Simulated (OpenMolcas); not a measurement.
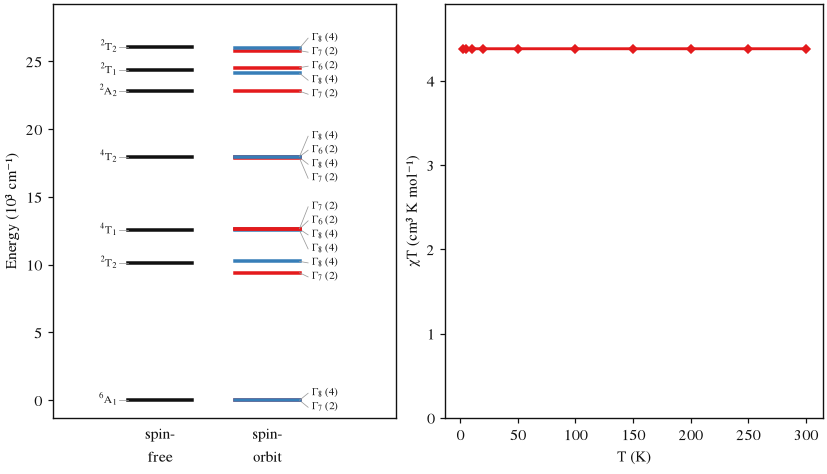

Levels of a 3d ion of charge +3 as a dopant in Cs₂GeF₆, a cluster with its 6 nearest F⁻ at 1.804 Å (octahedron) embedded in model potentials and point charges; the geometry was set, not optimised. Labels give the representation in O, Td, D4 or D3 as the site allows (double group for half-integer spin) where it could be assigned and, in brackets, the degeneracy; spin-free states, where drawn, share the zero of the spin-orbit levels. Computed with OpenMolcas: state-averaged SS-CASPT2, IPEA shift 0.25, imaginary shift 0.1 hartree, the open shell active, basis ANO-RCC-VTZP on the metal and ANO-RCC-VDZP on the ligands, DKH2 scalar Hamiltonian, spin-orbit coupling by RASSI with atomic mean-field integrals. Powder susceptibility by Van Vleck's formula.

> Which ion is the dopant?

Fe³⁺ (3d⁵). The ground level is Γ₇, a Kramers doublet, 100 % from states of spin multiplicity 6. Its principal g values are 3.33, 3.33 and 3.33, isotropic. The next level lies at 0.075 cm⁻¹ (Γ₈). The lowest spin-free state is ⁶A₁. χT is 4.38 cm³ K mol⁻¹ at 2 K and 4.38 at 300 K, an effective moment of 5.92 μB.

Limits of the model: small active space favours high spin, ground spin may be wrong; the geometry is set by hand, with no relaxation and no charge compensation.

The OpenMolcas run behind this (15 atoms in its input) took 6.7 min (wall time) on one thread of Arm Neoverse V1. Launch command: `OMP_NUM_THREADS=1 MOLCAS_MEM=2457 MOLCAS_PROJECT=a pymolcas a.inp > a.log`. The host was shared, so the time is rough.
